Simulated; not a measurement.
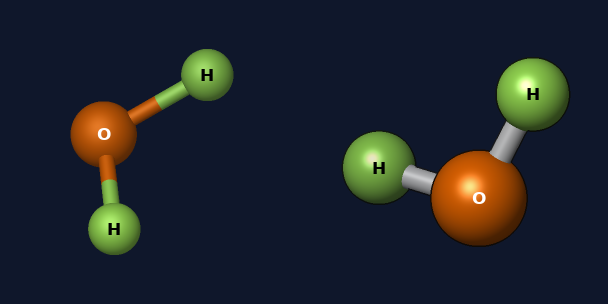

The same structure drawn twice, from different directions.

Give the formula.

Answer. H₂O, 3 atoms: 2 hydrogen and 1 oxygen.

Which point group does it belong to?

Answer. C2v.

Count the bonded pairs by element.

Answer. 2 O–H. Sticks follow a distance rule.

More results for the same structure follow; atom numbers are the same in all pictures, views and colours differ. The computed structure is the end point of a PBE0-D4/def2-TZVP optimisation.

### Shape

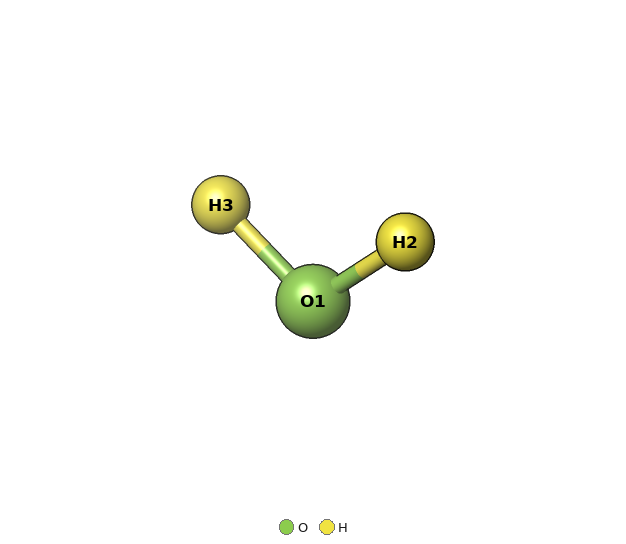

List the bonds and their lengths.

| bond | length (Å) |
| --- | --- |
| O1–H2 | 0.960 |
| O1–H3 | 0.960 |

### Electronic properties

Method: RKS PBE0-D4/def2-TZVP.

What does the calculation give?

- dipole moment: 2.07 D
- harmonic zero-point energy: 56.4 kJ/mol

### Vibrations

Harmonic vibrations computed with RKS PBE0-D4/def2-TZVP at a stationary point of the same level.

How many vibrational modes are there, and where do they lie?

Answer. 3 modes: 1623, 3851, 3959 cm⁻¹.

### Charges

The questions are on Mulliken charges. Level of theory: RKS PBE0-D4/def2-TZVP.

List the Mulliken charges.

```
atom  value (e)
  O1      −0.65
  H2       0.32
  H3       0.32
```

Mulliken values depend strongly on the basis set and can even reverse the polarity of a bond.

Wall times with 3 atoms in the input: PBE0-D4/def2-TZVP relaxation, 1.5 s; PBE0-D4/def2-TZVP vibrational analysis, 1.8 s. They ran on 4 threads of Intel Xeon at 2.5 GHz. Launch command: `dft run in.yaml --threads 4 --pin off --events-out ev --progress --plain --max-ram 9574MiB`. The times give a sense of scale, and aren't a controlled comparison. The hosts were shared, and the program was a development build.
